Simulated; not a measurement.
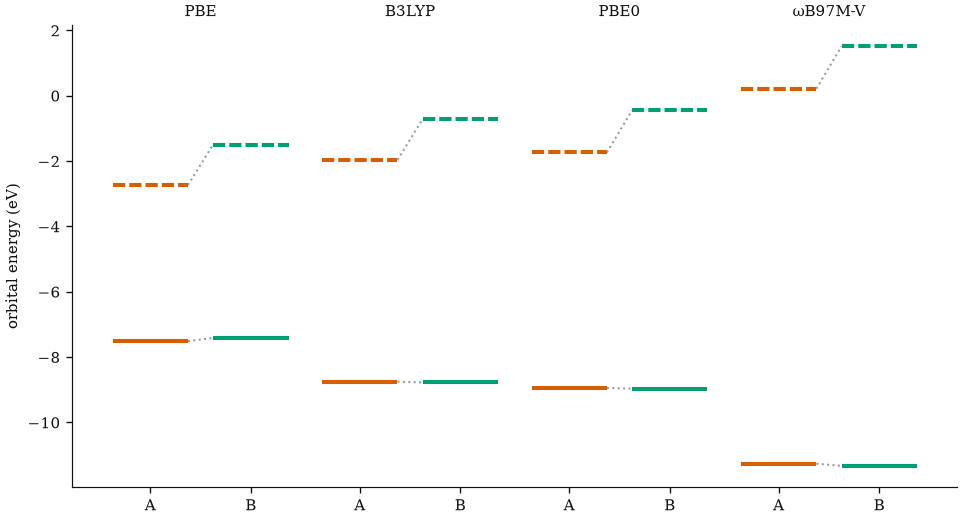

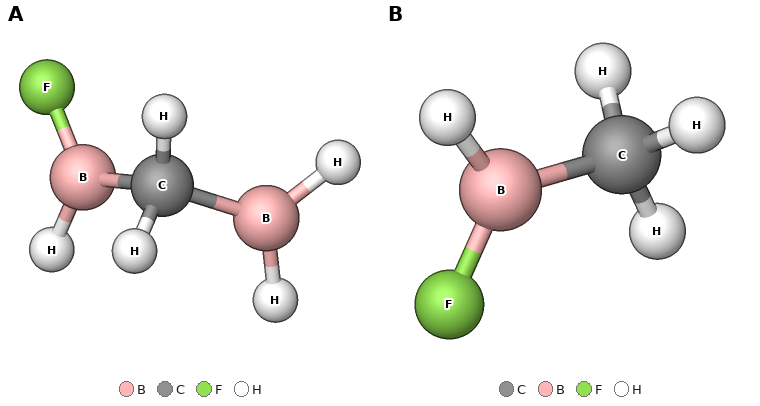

One change: A, CH₅B₂F (SMILES BCBF), becomes B, CH₄BF (SMILES CBF). BH₂ on C is replaced by H. HOMO (solid) and LUMO (dashed) computed in def2-TZVPP at PBE0-D4/def2-TZVP geometries, both minima by their frequencies, gas phase. Empty levels above zero depend strongly on the basis.

Question: What does the change do to HOMO and LUMO?

Answer: PBE: the HOMO rises by 0.10 eV, the LUMO rises by 1.24 eV, and the separation goes from 4.78 to 5.92 eV. B3LYP: the HOMO falls by 0.02 eV, the LUMO rises by 1.25 eV, and the separation goes from 6.79 to 8.06 eV. PBE0: the HOMO falls by 0.02 eV, the LUMO rises by 1.29 eV, and the separation goes from 7.21 to 8.52 eV. ωB97M-V: the HOMO falls by 0.06 eV, the LUMO rises by 1.30 eV, and the separation goes from 11.48 to 12.84 eV.

Question: Do the functionals agree on the effect?

Answer: Not on every direction; the HOMO shift lies between −0.06 and 0.10 eV and the LUMO shift between 1.24 and 1.30 eV, while the separations themselves differ by up to 6.9 eV between functionals.

Known limits of this run: one conformer of each flexible molecule.
